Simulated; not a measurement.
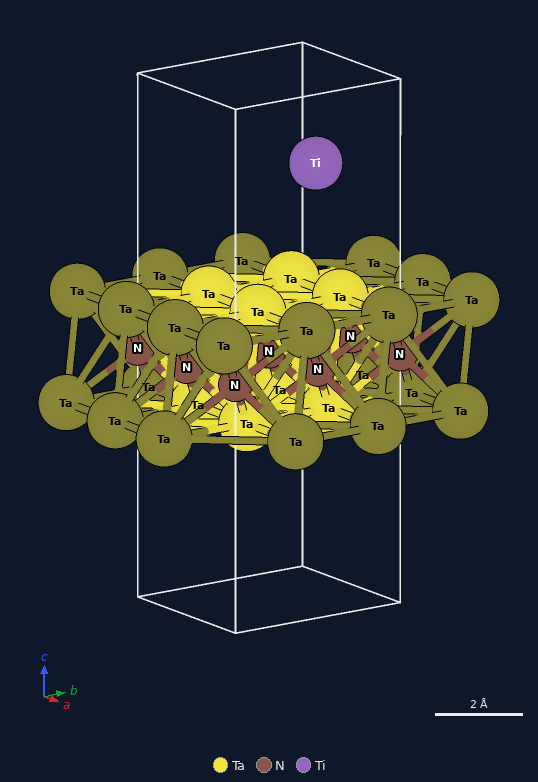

Figure 1. The starting structure (ball-and-stick view of the cell of the calculation, with the vacuum cut short, seen slightly off an axis; neighbours outside the cell are drawn fainter). An atom can appear more than once, as a periodic image.

Geometry relaxation, with input and output: Ta$_{8}$TiN$_{4}$ (part 1 of 3)

System: Ta$_{8}$TiN$_{4}$ (slab, 13 atoms in the cell).
Method: DFT PBE+D3(BJ), scalar-relativistic, plane waves, PAW, spin-polarised.

It belongs to a series of runs on one base structure; here: Ti at a bridge Ta-Ta site, atoms relaxed.

## Input file
```yaml
crystal:
  lattice:
    - [6.1529513354, 0.0, 0.0]
    - [-3.0764756677, 5.3286121647, 0.0]
    - [0.0, 0.0, 25.2636701582]
  atoms:
    - { symbol: Ta, position: [0.1666666667, 0.3333333333, 0.4885937032] }
    - { symbol: Ta, position: [0.1666666667, 0.8333333333, 0.4885937032] }
    - { symbol: Ta, position: [0.6666666667, 0.3333333333, 0.4885937032] }
    - { symbol: Ta, position: [0.6666666667, 0.8333333333, 0.4885937032] }
    - { symbol: Ta, position: [0.3333333333, 0.1666666667, 0.3958253071] }
    - { symbol: Ta, position: [0.3333333333, 0.6666666667, 0.3958253071] }
    - { symbol: Ta, position: [0.8333333333, 0.1666666667, 0.3958253071] }
    - { symbol: Ta, position: [0.8333333333, 0.6666666667, 0.3958253071] }
    - { symbol: "N", position: [0.0, 0.0, 0.4422095054] }
    - { symbol: "N", position: [0.0, 0.5, 0.4422095054] }
    - { symbol: "N", position: [0.5, 0.0, 0.4422095054] }
    - { symbol: "N", position: [0.5, 0.5, 0.4422095054] }
    - { symbol: Ti, position: [0.4166666667, 0.8333333333, 0.6041746929], spin: 2.0 }
basis:
  ecutwfc: 420.0
  fft_grid_basis: typed
kpoints:
  mp_grid: { grid: [6, 6, 1] }
hamiltonian:
  xc: pbe
  dispersion: d3bj
  pseudopotentials: { kind: paw }
scf:
  occupations: { method: gaussian, width: 0.05 }
output:
  forces: true
  eigenvalues: true
  populations: true
efield:
  axis: 3
  dipole_correction: true
  ramp_width: 0.04
magnetization:
  spin_polarized: true
relax:
  adjacent_minimum: "off"
  f_tol: 0.04
  max_steps: 40
```

Run as:
```bash
dft run input.yaml --threads 4 --pin off --max-ram 8847MiB --backend cpu --events-out ev --progress --plain --runs-dir out
```

## Output
```
Engine: dft, aarch64-unknown-linux-gnu
Pseudopotentials: kind: paw
Pseudopotential: Ta, paw, valence charge 13, recommended cutoff 420 eV (normal), Ta.paw
Pseudopotential: N, paw, valence charge 5, recommended cutoff 420 eV (normal), N.paw
Pseudopotential: Ti, paw, valence charge 12, recommended cutoff 420 eV (normal), Ti.paw
Functional definition: PBE
  parameter kappa = 0.804
  parameter beta = 0.06672455060314922
  exchange = pbe_x(kappa = kappa, mu = beta*pi^2/3)
  correlation = pbe_c(beta = beta)
Crystal: 13 atoms, lattice volume = 828.312 Å³
Basis set: ecut = 420 eV, 16183 PW (Γ), exchange–correlation on 90×90×360 points (8 copies of the dense FFT grid, shifted against one another)
Bands: 83, of which v1, the nominal top of the filled ones, is band 68 counted from 1 (67 counted from 0)
Symmetry: 2 space group operations
k-points: 13 of 36 (time reversal used)
Non-local potential: Ta, projectors of the file, l = 0: 3, l = 1: 2, l = 2: 2, l = 3: 1
Non-local potential: N, projectors of the file, l = 0: 2, l = 1: 2, l = 2: 1
Non-local potential: Ti, projectors of the file, l = 0: 3, l = 1: 2, l = 2: 3, l = 3: 1
PAW form: soft (Blöchl's): semilocal exchange-correlation on the pseudo side does not see the compensation charge
PAW one-centre angular grid: Ta, 590 points (default); XC on 64 Gauss nodes
PAW one-centre angular grid: N, 110 points (default); XC on 64 Gauss nodes
PAW one-centre angular grid: Ti, 590 points (default); XC on 64 Gauss nodes
Initial density: superposition of atomic densities (neutral atoms: chi_scale 0, normalization atom)
Starting moments: Σ|m| = 2 μB on 1 of 13 sites
Initial wavefunctions: pseudopotential atomic-orbital guess
Functional: x = pbe(κ = 0.804, μ = 0.2195149727645171), c = pbe(β = 0.06672455060314922)
SCF iter   1: F=—  HF=-83503.796620 eV  |F-HF|=—  |Δ(HF+E_count)|=         —  Δρ=3.02e-2 (↑3.02e-2 ↓2.83e-2)  dr2=8.10e1  dr2_m=2.20e-1  M=1.662 μB ∫|m|=1.941 μB  β_m=1.00  ethr=3.10e-3  p=0.000 e·Å  D=1.33e-6 V/Å  ΔV_dip=-0.00 eV  dr2_dipole=4.81e0  V_vac-E_F(+/−)=6.31/6.31 eV  ⟨swp⟩=10.1  Hψ=11306  notcnv=0
Mixer restart at iter 1: flushing history
efield: sawtooth ramp at fractional position 0.9800 (placed from the atoms, in the widest stretch of the axis that holds none; the zero of the levels goes with the place), width 0.0400; the density the first Hamiltonian is built on has a dipole p = 0.000 e·Å; the dipole correction subtracts the counter field D = 1.33e-6 V/Å, which shifts the + side's vacuum level by -0.00 eV against the − side's; the planar-averaged density in the ramp window peaks in size at 5.0e-6 e/Å³
preconditioner: auto → LDOS  [metal: Δε(μ)=0.020 eV  Ē_g=6.329 eV  σ=0.050 eV  W_gap=0.22  n_scr=94 (ndim 8)  ℏωp=9.7 eV  f_vac=0.658  D(μ)=15.41/eV (n_scr^D=80)]
spin=Collinear: LDOS preconditioning applied to the charge; magnetization (m = ρ↑ − ρ↓) channel mixes plain (no charge-response kernel on spin).
SCF iter   2: F=—  HF=-83497.589224 eV  |F-HF|=—  |Δ(HF+E_count)|=    6.21e0  Δρ=2.06e-2 (↑2.02e-2 ↓2.06e-2)  dr2=4.16e1  dr2_m=2.39e-2  M=1.811 μB ∫|m|=2.167 μB  β_m=0.58  ethr=3.10e-3  p=0.125 e·Å  D=2.74e-2 V/Å  ΔV_dip=-0.69 eV  dr2_dipole=3.34e0  V_vac-E_F(+/−)=5.11/5.80 eV  ⟨swp⟩=3.1  Hψ=3669  notcnv=0  defer=174
density mixer auto → msr1: a metal under ldos (density of states about μ 1.70 of a free-electron gas's, 94 screened modes)
SCF iter   3: F=—  HF=-83492.087407 eV  |F-HF|=—  |Δ(HF+E_count)|=    5.50e0  Δρ=7.52e-3 (↑7.27e-3 ↓7.52e-3)  dr2=4.11e0  dr2_m=3.02e-1  M=2.335 μB ∫|m|=2.605 μB  β_m=0.61  ethr=3.10e-3  p=0.583 e·Å  D=1.27e-1 V/Å  ΔV_dip=-3.22 eV  dr2_dipole=1.65e0  V_vac-E_F(+/−)=1.86/5.08 eV  ⟨swp⟩=8.7  Hψ=8303  notcnv=0  defer=179
SCF iter   4: F=—  HF=-83492.123981 eV  |F-HF|=—  |Δ(HF+E_count)|=   3.66e-2  Δρ=5.56e-3 (↑5.56e-3 ↓3.76e-3)  dr2=2.12e-1  dr2_m=1.39e-1  M=2.620 μB ∫|m|=2.778 μB  β_m=0.72  ethr=3.02e-3  p=0.439 e·Å  D=9.58e-2 V/Å  ΔV_dip=-2.42 eV  dr2_dipole=6.93e-3  V_vac-E_F(+/−)=2.56/4.98 eV  ⟨swp⟩=4.6  Hψ=3142  notcnv=0  defer=178
SCF iter   5: F=—  HF=-83492.290494 eV  |F-HF|=—  |Δ(HF+E_count)|=         —  Δρ=2.85e-3 (↑2.85e-3 ↓1.90e-3)  dr2=2.39e-1  dr2_m=3.55e-2  M=3.016 μB ∫|m|=3.147 μB  β_m=0.72  ethr=1.56e-4  p=0.428 e·Å  D=9.35e-2 V/Å  ΔV_dip=-2.36 eV  dr2_dipole=7.68e-2  V_vac-E_F(+/−)=2.53/4.89 eV  ⟨swp⟩=6.1  Hψ=4914  notcnv=0  defer=201
SCF iter   6: F=—  HF=-83492.326101 eV  |F-HF|=—  |Δ(HF+E_count)|=   3.56e-2  Δρ=8.62e-4 (↑8.62e-4 ↓4.28e-4)  dr2=6.71e-2  dr2_m=1.65e-3  M=3.056 μB ∫|m|=3.191 μB  β_m=0.74  ethr=1.56e-4  p=0.404 e·Å  D=8.83e-2 V/Å  ΔV_dip=-2.23 eV  dr2_dipole=2.85e-2  V_vac-E_F(+/−)=2.64/4.87 eV  ⟨swp⟩=4.2  Hψ=3075  notcnv=0  defer=200
SCF iter   7: F=—  HF=-83492.328803 eV  |F-HF|=—  |Δ(HF+E_count)|=   2.70e-3  Δρ=4.23e-4 (↑4.23e-4 ↓1.61e-4)  dr2=2.61e-2  dr2_m=3.11e-4  M=3.063 μB ∫|m|=3.216 μB  β_m=0.87  ethr=4.93e-5  p=0.381 e·Å  D=8.33e-2 V/Å  ΔV_dip=-2.10 eV  dr2_dipole=1.09e-2  V_vac-E_F(+/−)=2.74/4.85 eV  ⟨swp⟩=3.5  Hψ=3065  notcnv=0  defer=204
SCF iter   8: F=—  HF=-83492.326799 eV  |F-HF|=—  |Δ(HF+E_count)|=   2.00e-3  Δρ=2.91e-4 (↑2.91e-4 ↓1.50e-4)  dr2=2.06e-3  dr2_m=2.65e-4  M=3.027 μB ∫|m|=3.199 μB  β_m=0.84  ethr=1.92e-5  p=0.360 e·Å  D=7.87e-2 V/Å  ΔV_dip=-1.99 eV  dr2_dipole=7.28e-4  V_vac-E_F(+/−)=2.84/4.83 eV  ⟨swp⟩=3.0  Hψ=2933  notcnv=0  defer=207
SCF iter   9: F=—  HF=-83492.329323 eV  |F-HF|=—  |Δ(HF+E_count)|=   2.52e-3  Δρ=1.14e-4 (↑1.14e-4 ↓7.31e-5)  dr2=1.97e-4  dr2_m=4.55e-5  M=3.010 μB ∫|m|=3.187 μB  β_m=0.92  ethr=1.52e-6  p=0.356 e·Å  D=7.78e-2 V/Å  ΔV_dip=-1.97 eV  dr2_dipole=6.11e-5  V_vac-E_F(+/−)=2.86/4.83 eV  ⟨swp⟩=3.6  Hψ=4297  notcnv=0  defer=204
SCF iter  10: F=—  HF=-83492.330185 eV  |F-HF|=—  |Δ(HF+E_count)|=   8.62e-4  Δρ=8.80e-5 (↑8.80e-5 ↓3.15e-5)  dr2=5.34e-4  dr2_m=1.40e-5  M=2.989 μB ∫|m|=3.170 μB  β_m=0.92  ethr=1.45e-7  p=0.354 e·Å  D=7.73e-2 V/Å  ΔV_dip=-1.95 eV  dr2_dipole=1.84e-4  V_vac-E_F(+/−)=2.87/4.82 eV  ⟨swp⟩=4.6  Hψ=4913  notcnv=0  defer=206
SCF iter  11: F=—  HF=-83492.330159 eV  |F-HF|=—  |Δ(HF+E_count)|=   2.67e-5  Δρ=3.21e-5 (↑3.21e-5 ↓2.99e-5)  dr2=1.87e-4  dr2_m=3.39e-6  M=2.989 μB ∫|m|=3.170 μB  β_m=0.96  ethr=1.45e-7  p=0.356 e·Å  D=7.77e-2 V/Å  ΔV_dip=-1.96 eV  dr2_dipole=6.27e-5  V_vac-E_F(+/−)=2.86/4.82 eV  ⟨swp⟩=3.3  Hψ=3511  notcnv=0  defer=206
SCF iter  12: F=-83492.330172 eV  HF=-83492.330181 eV  |F-HF|=9.16e-6  |Δ(HF+E_count)|=   2.26e-5  Δρ=2.60e-5 (↑2.60e-5 ↓1.03e-5)  dr2=1.47e-5  dr2_m=1.76e-6  M=2.995 μB ∫|m|=3.176 μB  ethr=2.94e-8  p=0.357 e·Å  D=7.79e-2 V/Å  ΔV_dip=-1.97 eV  dr2_dipole=1.16e-6  V_vac-E_F(+/−)=2.86/4.82 eV  ⟨swp⟩=23.2  Hψ=14472  notcnv=0
SCF 1 converged in 12 iterations: F = -83492.330172 eV  dr2 = 1.47e-5
  greatest PAW one-centre occupation: 0.999 electrons in one spin orbital (limit 2), on the Ta atom at site 3 (counted from 0), in its partial waves of l = 0
relax step   1: F+E_penalty+E_count = -83492.33017194 eV  Δ(F+E_penalty+E_count) = +0.000e0 eV  max|allowed force component| = 2.445e0 eV/Å  Δτ_max = 0.0000 Å  (12 SCF iters, dr2 threshold 4.00e-5 eV, accepted)
Initial density: handed on by an earlier stage of this run
Starting moments: Σ|m| = 2 μB on 1 of 13 sites; this step starts from the density that it was given
Initial wavefunctions: those handed on with the density
iter 1 solved again at ethr=3.71e-4 eV; its pass at ethr=3.10e-3 eV (dr2=5.05e-1 eV) is discarded
SCF iter   1: F=—  HF=-83492.825119 eV  |F-HF|=—  |Δ(HF+E_count)|=         —  Δρ=6.24e-3 (↑6.24e-3 ↓2.94e-3)  dr2=4.94e-1  dr2_m=1.08e-1  M=2.565 μB ∫|m|=2.839 μB  β_m=1.00  ethr=3.71e-4  p=0.357 e·Å  D=7.79e-2 V/Å  ΔV_dip=-1.97 eV  dr2_dipole=1.88e-2  V_vac-E_F(+/−)=2.83/4.80 eV  ⟨swp⟩=2.0  Hψ=6950  notcnv=0  defer=202
efield: sawtooth ramp at fractional position 0.9800 (handed on by an earlier solve), width 0.0400; the density the first Hamiltonian is built on has a dipole p = 0.357 e·Å; the dipole correction subtracts the counter field D = 7.79e-2 V/Å, which shifts the + side's vacuum level by -1.97 eV against the − side's; the planar-averaged density in the ramp window peaks in size at 5.2e-6 e/Å³
preconditioner: auto → LDOS  [metal: Δε(μ)=0.008 eV  Ē_g=6.794 eV  σ=0.050 eV  W_gap=0.09  n_scr=94 (ndim 8)  ℏωp=10.3 eV  f_vac=0.674  D(μ)=11.20/eV (n_scr^D=66)]
spin=Collinear: LDOS preconditioning applied to the charge; magnetization (m = ρ↑ − ρ↓) channel mixes plain (no charge-response kernel on spin).
SCF iter   2: F=—  HF=-83492.947649 eV  |F-HF|=—  |Δ(HF+E_count)|=   1.23e-1  Δρ=2.39e-3 (↑2.39e-3 ↓1.85e-3)  dr2=1.74e-1  dr2_m=1.08e-3  M=2.567 μB ∫|m|=2.840 μB  β_m=0.36  ethr=3.63e-4  p=0.399 e·Å  D=8.71e-2 V/Å  ΔV_dip=-2.20 eV  dr2_dipole=4.97e-3  V_vac-E_F(+/−)=2.62/4.82 eV  ⟨swp⟩=4.2  Hψ=4284  notcnv=0  defer=206
density mixer auto → msr1: a metal under ldos (density of states about μ 1.64 of a free-electron gas's, 94 screened modes)
SCF iter   3: F=—  HF=-83492.914071 eV  |F-HF|=—  |Δ(HF+E_count)|=   3.36e-2  Δρ=2.02e-3 (↑1.08e-3 ↓2.02e-3)  dr2=2.32e-2  dr2_m=1.19e-2  M=2.616 μB ∫|m|=2.885 μB  β_m=0.64  ethr=1.28e-4  p=0.437 e·Å  D=9.54e-2 V/Å  ΔV_dip=-2.41 eV  dr2_dipole=7.61e-7  V_vac-E_F(+/−)=2.43/4.84 eV  ⟨swp⟩=4.2  Hψ=3386  notcnv=0  defer=210
SCF iter   4: F=—  HF=-83492.946730 eV  |F-HF|=—  |Δ(HF+E_count)|=   3.27e-2  Δρ=3.67e-4 (↑3.67e-4 ↓2.16e-4)  dr2=1.47e-2  dr2_m=3.61e-4  M=2.736 μB ∫|m|=2.981 μB  β_m=0.82  ethr=1.70e-5  p=0.447 e·Å  D=9.76e-2 V/Å  ΔV_dip=-2.47 eV  dr2_dipole=5.67e-3  V_vac-E_F(+/−)=2.38/4.85 eV  ⟨swp⟩=3.3  Hψ=4243  notcnv=0  defer=206
SCF iter   5: F=—  HF=-83492.947269 eV  |F-HF|=—  |Δ(HF+E_count)|=   5.39e-4  Δρ=2.12e-4 (↑2.12e-4 ↓1.27e-4)  dr2=7.95e-3  dr2_m=1.20e-4  M=2.744 μB ∫|m|=2.988 μB  β_m=0.91  ethr=1.08e-5  p=0.444 e·Å  D=9.69e-2 V/Å  ΔV_dip=-2.45 eV  dr2_dipole=3.22e-3  V_vac-E_F(+/−)=2.40/4.85 eV  ⟨swp⟩=1.7  Hψ=2280  notcnv=0  defer=206
SCF iter   6: F=—  HF=-83492.947265 eV  |F-HF|=—  |Δ(HF+E_count)|=   3.73e-6  Δρ=9.98e-5 (↑9.98e-5 ↓6.15e-5)  dr2=1.01e-3  dr2_m=1.11e-5  M=2.752 μB ∫|m|=2.993 μB  β_m=0.77  ethr=5.84e-6  p=0.436 e·Å  D=9.52e-2 V/Å  ΔV_dip=-2.41 eV  dr2_dipole=3.52e-4  V_vac-E_F(+/−)=2.44/4.84 eV  ⟨swp⟩=2.1  Hψ=2436  notcnv=0  defer=206
SCF iter   7: F=—  HF=-83492.947172 eV  |F-HF|=—  |Δ(HF+E_count)|=   9.34e-5  Δρ=2.63e-5 (↑2.63e-5 ↓2.63e-5)  dr2=1.59e-4  dr2_m=2.91e-6  M=2.752 μB ∫|m|=2.993 μB  β_m=0.88  ethr=7.46e-7  p=0.434 e·Å  D=9.48e-2 V/Å  ΔV_dip=-2.39 eV  dr2_dipole=6.56e-5  V_vac-E_F(+/−)=2.45/4.84 eV  ⟨swp⟩=2.5  Hψ=3094  notcnv=0  defer=206
SCF iter   8: F=—  HF=-83492.947184 eV  |F-HF|=—  |Δ(HF+E_count)|=   1.26e-5  Δρ=5.34e-5 (↑5.34e-5 ↓8.55e-6)  dr2=1.32e-4  dr2_m=5.09e-6  M=2.752 μB ∫|m|=2.990 μB  β_m=0.94  ethr=1.17e-7  p=0.431 e·Å  D=9.41e-2 V/Å  ΔV_dip=-2.38 eV  dr2_dipole=2.11e-5  V_vac-E_F(+/−)=2.47/4.84 eV  ⟨swp⟩=2.1  Hψ=3435  notcnv=0  defer=206
SCF iter   9: F=-83492.947187 eV  HF=-83492.947190 eV  |F-HF|=3.34e-6  |Δ(HF+E_count)|=   5.76e-6  Δρ=1.07e-5 (↑1.07e-5 ↓6.61e-6)  dr2=4.78e-6  dr2_m=1.97e-7  M=2.755 μB ∫|m|=2.993 μB  ethr=7.35e-8  p=0.431 e·Å  D=9.41e-2 V/Å  ΔV_dip=-2.38 eV  dr2_dipole=1.01e-6  V_vac-E_F(+/−)=2.47/4.84 eV  ⟨swp⟩=17.4  Hψ=10359  notcnv=0
SCF 2 converged in 9 iterations: F = -83492.947187 eV  dr2 = 4.78e-6
relax step   2: F+E_penalty+E_count = -83492.94718672 eV  Δ(F+E_penalty+E_count) = -6.170e-1 eV  max|allowed force component| = 2.640e0 eV/Å  Δτ_max = 0.1960 Å  (9 SCF iters, dr2 threshold 1.00e-4 eV, accepted)
[... from here on the SCF iterations and repeated set-up lines of each step are left out, up to the last step ...]
SCF 3 converged in 7 iterations: F = -83493.526425 eV  dr2 = 2.10e-5
relax step   3: F+E_penalty+E_count = -83493.52642550 eV  Δ(F+E_penalty+E_count) = -5.792e-1 eV  max|allowed force component| = 2.319e0 eV/Å  Δτ_max = 0.1968 Å  (7 SCF iters, dr2 threshold 1.00e-4 eV, accepted)
SCF 4 converged in 9 iterations: F = -83493.980952 eV  dr2 = 1.45e-6
relax step   4: F+E_penalty+E_count = -83493.98095171 eV  Δ(F+E_penalty+E_count) = -4.545e-1 eV  max|allowed force component| = 1.337e0 eV/Å  Δτ_max = 0.1973 Å  (9 SCF iters, dr2 threshold 1.00e-4 eV, accepted)
SCF 5 converged in 10 iterations: F = -83494.159920 eV  dr2 = 1.01e-6
relax step   5: F+E_penalty+E_count = -83494.15991964 eV  Δ(F+E_penalty+E_count) = -1.790e-1 eV  max|allowed force component| = 4.815e-1 eV/Å  Δτ_max = 0.1949 Å  (10 SCF iters, dr2 threshold 1.00e-4 eV, accepted)
SCF 6 converged in 7 iterations: F = -83494.227615 eV  dr2 = 7.36e-6
relax step   6: F+E_penalty+E_count = -83494.22761458 eV  Δ(F+E_penalty+E_count) = -6.769e-2 eV  max|allowed force component| = 3.291e-1 eV/Å  Δτ_max = 0.1254 Å  (7 SCF iters, dr2 threshold 3.01e-5 eV, accepted)
SCF 7 converged in 8 iterations: F = -83494.263511 eV  dr2 = 9.05e-7
relax step   7: F+E_penalty+E_count = -83494.26351094 eV  Δ(F+E_penalty+E_count) = -3.590e-2 eV  max|allowed force component| = 2.021e-1 eV/Å  Δτ_max = 0.1952 Å  (8 SCF iters, dr2 threshold 1.41e-5 eV, accepted)
SCF 8 converged in 8 iterations: F = -83494.308033 eV  dr2 = 5.92e-7
```

Time and hardware: the PBE+D3(BJ) relaxation behind this (13 atoms in its input) took 11 min (wall time) on 4 threads of Arm Neoverse V2, with a peak memory of 2.6 GiB. The host was shared with other jobs. The program was a development build.
